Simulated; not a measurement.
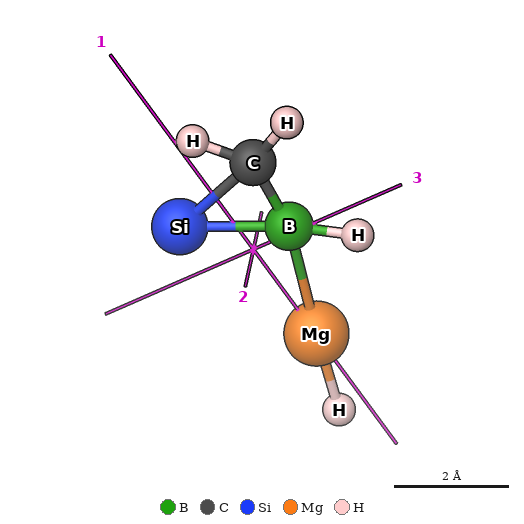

The three principal axes of inertia are drawn and numbered. Depth is shown by fading: the farther an atom, the more it takes the colour of the background. State: charge +1, singlet. The computed structure is the end point of a PBE-D4/def2-SVP optimisation. No frequency run is at hand to confirm it as a minimum. Masses are those of the most abundant isotopes; constants are for the rigid equilibrium geometry.

Which line is the a axis (least moment of inertia), which b and which c?

Answer. a is line 1, b is line 3, c is line 2; the moments are 50.7, 187, 238 u Å².

What kind of rotor is it, and what are its rotational constants in cm⁻¹?

Answer. An asymmetric top (Cs): A = 0.332, B = 0.0902, C = 0.0710 cm⁻¹. Ray's parameter κ is −0.85, close to the prolate limit.

Timing: the calculation behind this (8 atoms in its input) took 40 s of wall time on 2 threads of Intel Xeon Platinum 8259CL. The host was shared, and the program was a development build.
